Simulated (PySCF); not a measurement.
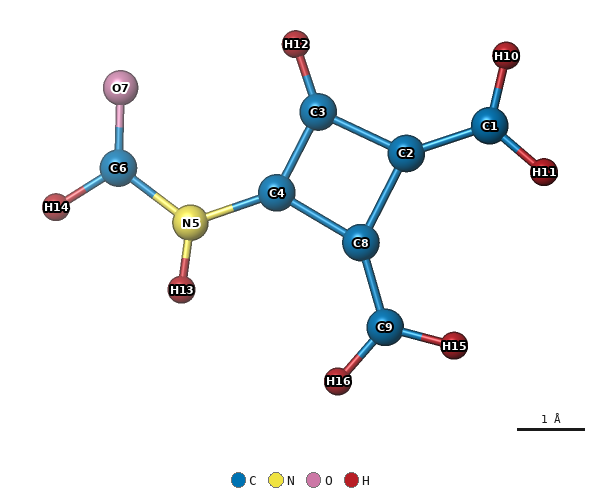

**Figure 1.** The input geometry (ball-and-stick view, seen on its broad side; atoms are numbered from 1 in the order of the input).

**Excited-state calculation of C7H7NO**

- system: C7H7NO
- method: TDDFT HF/STO-3G, vertical, gas phase, core orbitals frozen in the response (PySCF 2.14.0)

The run did not end well. The geometry comes from this level: GFN2-xTB.

Input:
```
{"job": {"kind": "uv", "xc": "HF", "basis": "STO-3G", "nstates": 1, "ntriplets": 5, "tda": false, "max_iter": 2, "scf": {"max_cycle": 57}}, "charge": 0, "multiplicity": 1}
C     -2.656753    -0.928711    -0.292746
C     -1.390861    -0.563318    -0.181555
C     -0.076689    -1.159975    -0.459539
C      0.576522    -0.046259    -0.034602
N      1.889126     0.348608     0.082709
C      2.956284    -0.426230    -0.259727
O      2.895749    -1.539850    -0.704133
C     -0.674825     0.664214     0.286854
C     -1.012280     1.848053     0.766212
H     -2.929688    -1.897552    -0.674408
H     -3.459076    -0.271032    -0.006631
H      0.239968    -2.106204    -0.848075
H      2.046951     1.276964     0.448311
H      3.910754     0.102609    -0.076033
H     -2.044341     2.117801     0.905274
H     -0.278440     2.589826     1.036678
```

The first line tells a small driver script what to run in PySCF; the rest is the geometry in Å.

Launched with:
```bash
OMP_NUM_THREADS=1 python <driver script> task.json out
```

Log:
```
final grid: 138264 points
cycle   1  E = -393.1073258896  dE =  3.237e+00  |g| = 7.378e-01  |ddm| = 5.647e+00
cycle   2  E = -393.2386803965  dE = -1.314e-01  |g| = 5.659e-01  |ddm| = 1.623e+00
cycle   3  E = -393.3203060700  dE = -8.163e-02  |g| = 6.721e-02  |ddm| = 6.841e-01
cycle   4  E = -393.3234445874  dE = -3.139e-03  |g| = 2.619e-02  |ddm| = 1.803e-01
cycle   5  E = -393.3237906302  dE = -3.460e-04  |g| = 1.143e-02  |ddm| = 5.220e-02
cycle   6  E = -393.3238810980  dE = -9.047e-05  |g| = 4.170e-03  |ddm| = 3.253e-02
cycle   7  E = -393.3238909874  dE = -9.889e-06  |g| = 1.216e-03  |ddm| = 1.061e-02
cycle   8  E = -393.3238918677  dE = -8.803e-07  |g| = 3.843e-04  |ddm| = 3.373e-03
cycle   9  E = -393.3238919426  dE = -7.492e-08  |g| = 1.188e-04  |ddm| = 9.407e-04
cycle  10  E = -393.3238919510  dE = -8.425e-09  |g| = 4.126e-05  |ddm| = 2.801e-04
cycle  11  E = -393.3238919522  dE = -1.237e-09  |g| = 1.314e-05  |ddm| = 1.218e-04
cycle  12  E = -393.3238919524  dE = -1.118e-10  |g| = 3.341e-06  |ddm| = 3.761e-05
converged SCF energy = -393.3238919524

Static polarisability (au): isotropic 51.718, principal 9.000 65.768 80.387

Singlet excitations
state   eV       nm        f      main configurations
  1   5.3880    230.1   0.00062   H-2->L+2 0.57, H-2->L 0.30, H-2->L+1 0.09

Triplet excitations (Tamm-Dancoff, eV): 2.3058 3.5415 4.2448 4.4974 4.6216
```

Outcome:

```csv
quantity,value
outcome,not converged
total energy,−393.323892 hartree
HOMO,−5.99 eV
LUMO,6.45 eV
dipole moment,2.87 D
mean polarisability,51.72 a.u.
lowest singlet excitation,5.39 eV
hardware,"1 CPU thread, shared host"
wall time,4.2 s
peak memory,0.82 GiB
```

Diagnosis:

Some settings of this run were drawn to be unusual or wrong. The run did not converge. At least one of its steps failed, so the values that rest on that step are not results. Checks after the run noted: response equations did not converge.
